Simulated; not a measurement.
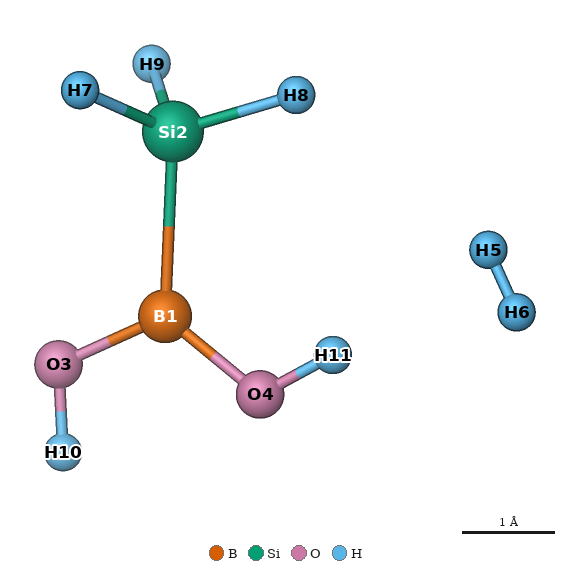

Numbered structure. The geometry was computed by an optimisation with PBE0-D4/def2-TZVP.

Estimate the angles Si2–B1–O3, Si2–B1–O4, O3–B1–O4, B1–Si2–H8, B1–Si2–H7, B1–O3–H10, B1–O4–H11.

| angle | degrees |
| --- | --- |
| Si2–B1–O3 | 117.9 |
| Si2–B1–O4 | 124.1 |
| O3–B1–O4 | 118.0 |
| B1–Si2–H8 | 110.5 |
| B1–Si2–H7 | 111.4 |
| B1–O3–H10 | 112.3 |
| B1–O4–H11 | 114.2 |

Cost: a run of the PBE0-D4/def2-TZVP calculation behind this (11 atoms in its input) took 2.7 min on 4 threads of Arm Neoverse V2. The host was shared with other jobs. The program was a development build.
